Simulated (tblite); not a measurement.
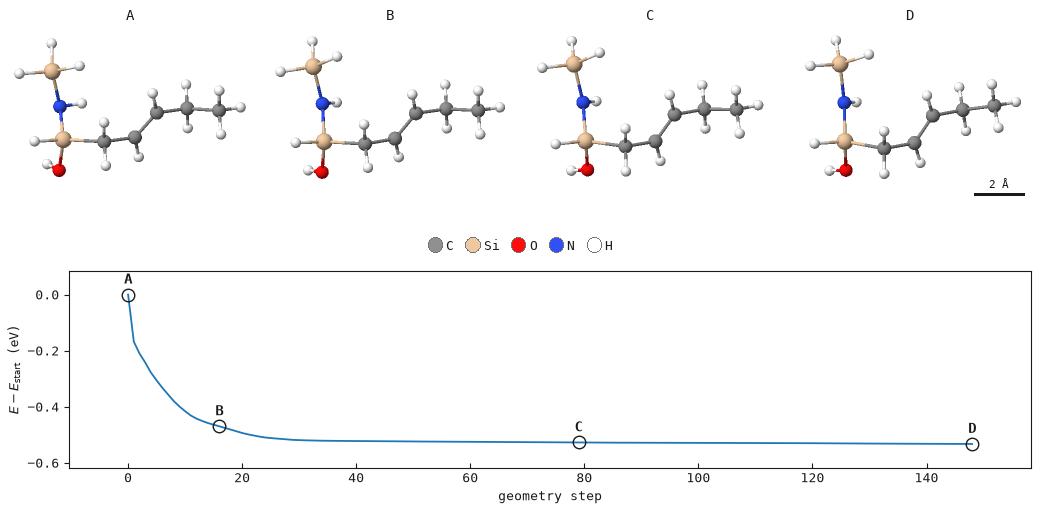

Frames of a relaxation of C$_{5}$H$_{15}$NOSi$_{2}$, marked on the history of the run. The picture is a ball-and-stick view, seen face on.

All numbers below come from tblite, GFN2-xTB geometry optimisation, gas phase. 

Describe the path.

Answer. After 148 geometry steps the energy has fallen by 0.532 eV. The largest moves after the best rigid fit, 0.60 Å, are those of H atoms. By element the largest moves are H 0.60 Å, Si 0.44 Å, N 0.31 Å, O 0.29 Å, C 0.28 Å. Near-neighbour distances that change, for instance: Si–Si 2.776 → 3.112 Å, N–Si 1.679 → 1.735 Å, C–C 1.516 → 1.489 Å, O–Si 1.655 → 1.629 Å. Bond angles that change, for instance: Si–N–Si 111.0° → 127.8°, O–Si–N 100.6° → 109.0°, C–Si–O 112.0° → 104.6°. Among other motions, groups turn about O–Si by about 30°. Cost: 2.9 s on 1 thread of AMD EPYC 7R43 64-Core Processor (shared host). From step 0 to 16: an H atom moves most (0.41 Å), energy −0.470 eV. From step 16 to 79: the O atom moves most (0.25 Å), energy −0.057 eV. From step 79 to 148: H atoms move most (0.38 Å), energy −0.005 eV.
